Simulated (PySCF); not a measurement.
## CH6B (charge −1): single-point calculation

The run: single-point calculation of CH6B, charge −1, SMILES [H][B-]([H])([H])C. Method and program: r2SCAN/aug-cc-pVDZ, RKS (PySCF 2.14.0).

The geometry comes from this level: GFN2-xTB.

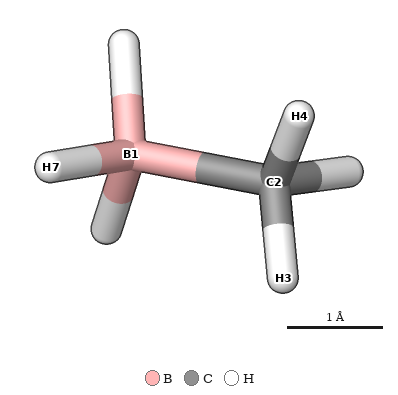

**Figure 1.** The structure as given in the input (stick view, seen at a tilt; atoms are numbered from 1 in the order of the input). Bond lengths as drawn: B–C 1.65 Å, B–H 1.23 Å and C–H 1.10 Å.

Input (calc.py)
```python
# [BMeH3]-
from pyscf import gto, dft

mol = gto.Mole()
mol.atom = 'geometry.xyz'
mol.charge = -1
mol.max_memory = 1860
mol.spin = 0
mol.basis = 'aug-cc-pvdz'
mol.verbose = 3
mol.build()

myscf = dft.RKS(mol, xc='r2scan')
myscf.grids.level = 4
myscf.conv_tol = 1e-10
myscf.kernel()

e_tot = myscf.e_tot
print('E(%s) = %.9f' % ('R2SCAN', e_tot))
```

File geometry.xyz
```
8
CH6B
B     -0.002120     0.003030    -0.820260
C      0.002160    -0.002850     0.828840
H     -1.010180     0.041900     1.245300
H      0.550190     0.849940     1.244930
H      0.469650    -0.905360     1.238890
H      1.151450    -0.035240    -1.249110
H     -0.546150     1.024230    -1.240270
H     -0.615010    -0.975650    -1.248310
```

Command:
```bash
OMP_NUM_THREADS=1 python calc.py
```

The program's output
```
converged SCF energy = -66.5257119862393
E(R2SCAN) = -66.525711986
```

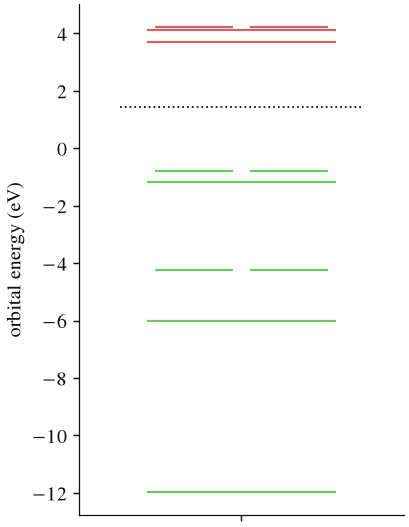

**Figure 2.** Orbital energies near the frontier; the dotted line parts filled from empty levels, and levels within 0.02 eV of each other stand side by side. Highest filled −0.80 eV, lowest empty 3.68 eV, 4.48 eV apart.

Summary

```tsv
quantity	value
outcome	converged
total energy	−66.525712 hartree
basis functions	100
HOMO	−0.80 eV
LUMO	3.68 eV
hardware	1 thread of Arm Neoverse V1, 24 GiB of memory available, shared host
wall time	23 s
peak memory	0.54 GiB
```
